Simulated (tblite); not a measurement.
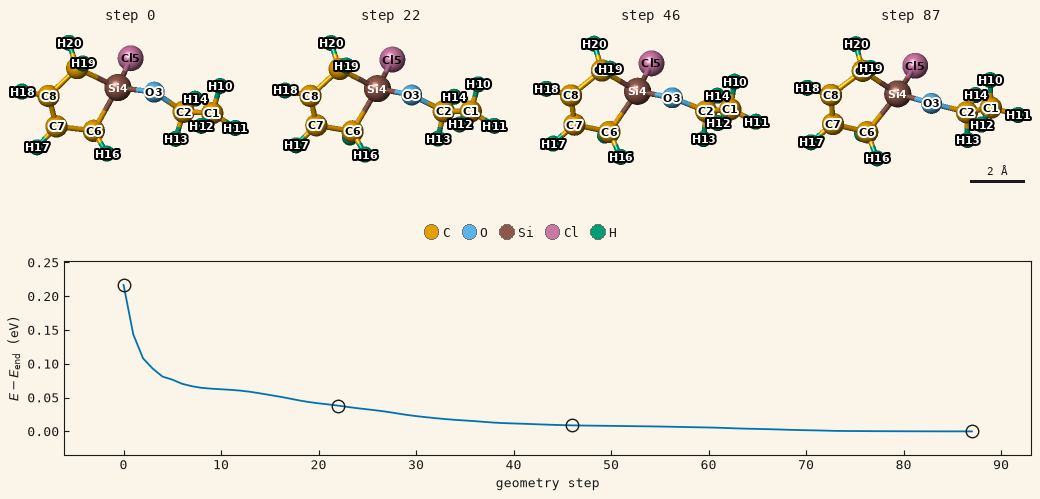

Frames of a relaxation of C$_{6}$H$_{11}$ClOSi, marked on the history of the run. The picture is a ball-and-stick view, seen at a tilt.

Level of theory: tblite, GFN2-xTB geometry optimisation, gas phase. 

### What happens along the run?

The largest moves after the best rigid fit, 0.54 Å, are those of H atoms. Largest moves by element: H 0.54 Å, O 0.46 Å, Cl 0.34 Å, C 0.31 Å, Si 0.27 Å. Some distances before and after: O–Si 1.677 → 1.619 Å, C–C 1.353 → 1.322 Å, C–C 1.536 → 1.519 Å, C–Si 1.913 → 1.898 Å. Among the angles between lasting bonds that change: C–O–Si 118.4° → 130.0°, O–Si–C 114.6° → 108.3°, Cl–Si–C 111.3° → 115.7°. Among other motions, torsion angles change about O–Si by about 30°, C–O by about 20°. After 87 geometry steps the energy has fallen by 0.217 eV. The run took 0.63 s on 1 thread of AMD EPYC 9B45 (shared host). From step 0 to 22: an H atom moves most (0.18 Å), energy −0.179 eV. From step 22 to 46: an H atom moves most (0.25 Å), energy −0.029 eV. From step 46 to 87: an H atom moves most (0.27 Å), energy −0.009 eV.

| step | E − E(0), eV |
| --- | --- |
| 0 | 0.0000 |
| 1 | -0.0734 |
| 2 | -0.1088 |
| 3 | -0.1241 |
| 4 | -0.1359 |
| 5 | -0.1403 |
| 6 | -0.1465 |
| 7 | -0.1500 |
| 8 | -0.1525 |
| 9 | -0.1537 |
| 10 | -0.1546 |
| 14 | -0.1606 |
| 18 | -0.1711 |
| 22 | -0.1788 |
| 26 | -0.1860 |
| 30 | -0.1943 |
| 34 | -0.1998 |
| 38 | -0.2039 |
| 42 | -0.2062 |
| 46 | -0.2080 |
| 51 | -0.2089 |
| 55 | -0.2097 |
| 59 | -0.2109 |
| 63 | -0.2125 |
| 67 | -0.2140 |
| 71 | -0.2155 |
| 75 | -0.2164 |
| 79 | -0.2167 |
| 83 | -0.2169 |
| 87 | -0.2169 |
